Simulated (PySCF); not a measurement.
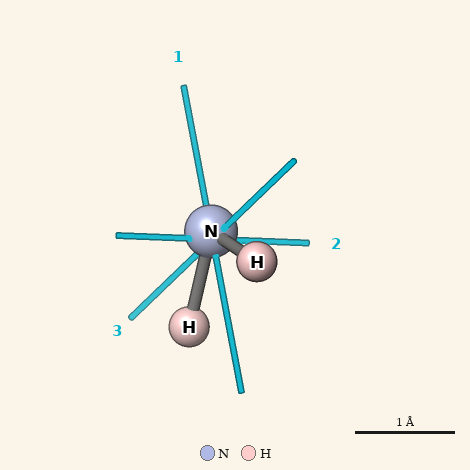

The three principal axes of inertia are drawn and numbered. Atoms fade into the background with distance from the viewer. State: charge −1, singlet. The computed structure is the end point of a PBE0-D3(BJ)/def2-SVP optimisation. No frequency run is at hand to confirm it as a minimum. Masses are those of the most abundant isotopes; constants are for the rigid equilibrium geometry.

Which line is the a axis (least moment of inertia), which b and which c?

Answer. a is line 3, b is line 1, c is line 2; the moments are 0.871, 1.23, 2.10 u Å².

Classify the rotor and give the rotational constants (cm⁻¹).

Answer. An asymmetric top (C2v): A = 19.4, B = 13.7, C = 8.02 cm⁻¹. Ray's parameter κ is 0.00, midway between the limits.

Timing: the PBE0-D3(BJ)/def2-SVP geometry optimisation behind this (3 atoms in its input) needed 0.58 s on one thread of Intel Xeon 6975P-C, with a peak memory of 0.21 GiB. The host was shared, so the time is rough.
